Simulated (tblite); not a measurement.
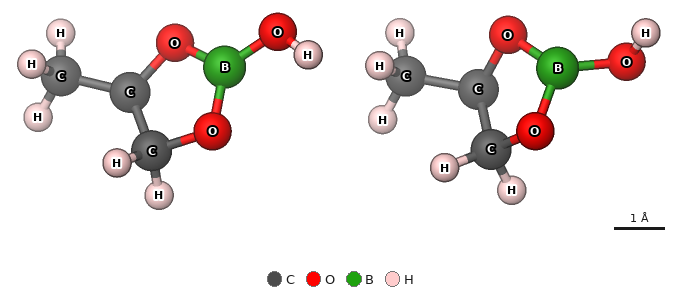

Two geometries of C₃H₆BO₃ (multiplicity 2), drawn at one scale. One is the start of a relaxation, the other its converged end. Style: ball-and-stick. Shown at a tilt.

These are results of GFN2-xTB geometry optimisation, gas phase (tblite 0.8.0), not measurements. 

Question: Which of the two is the end point?

Answer: The left one is the relaxed one. An O atom moves most after the best rigid fit: 0.77 Å. By element the largest moves are O 0.77 Å, H 0.53 Å, B 0.35 Å, C 0.21 Å. Near-neighbour distances that change, for instance: B–O 1.463 → 1.342 Å, B–O 1.448 → 1.377 Å, C–C 1.549 → 1.501 Å, H–O 0.999 → 0.956 Å. Bond angles that change, for instance: C–C–C 113.0° → 125.6°, B–O–H 103.7° → 114.2°, C–C–O 110.0° → 119.6°. Over 67 geometry steps the energy falls by 44.8 kcal/mol.

Timing: the GFN2-xTB geometry optimisation behind this (13 atoms in its input) took 0.45 s of wall time on one thread of AMD EPYC, with a peak memory of 0.18 GiB. The host was shared, so the time is rough.
